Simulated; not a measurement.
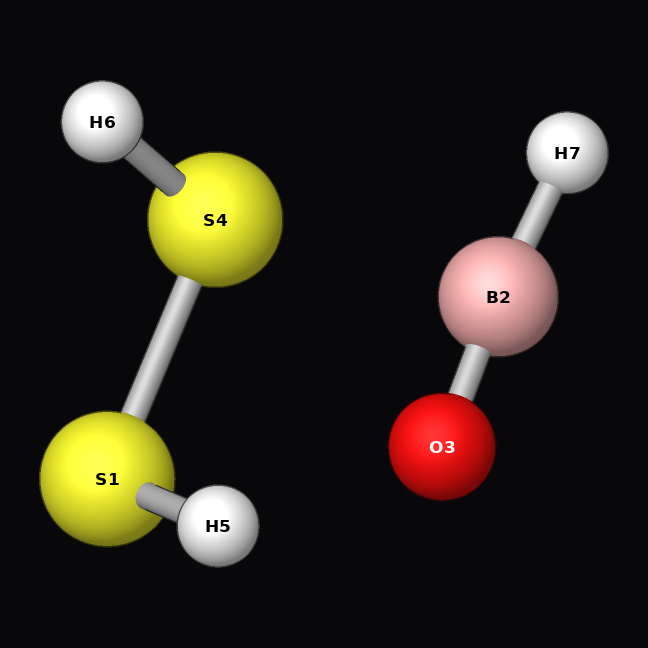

The questions are on Mulliken charges. The computed structure is the end point of a PBE0-D4/def2-TZVP optimisation. No frequency run is at hand to confirm it as a minimum. Method: RKS PBE0-D4/def2-TZVP.

Give the Mulliken charges atom by atom.

| atom | value (e) |
| --- | --- |
| S1 | −0.18 |
| B2 | 0.06 |
| O3 | −0.21 |
| S4 | −0.17 |
| H5 | 0.22 |
| H6 | 0.17 |
| H7 | 0.10 |

Mulliken values depend strongly on the basis set and can even reverse the polarity of a bond.

The PBE0-D4/def2-TZVP run behind this (7 atoms in its input) took 36 s (wall time) on 2 threads of Arm Neoverse V2. The host was shared, so the time is rough. The program was a development build.
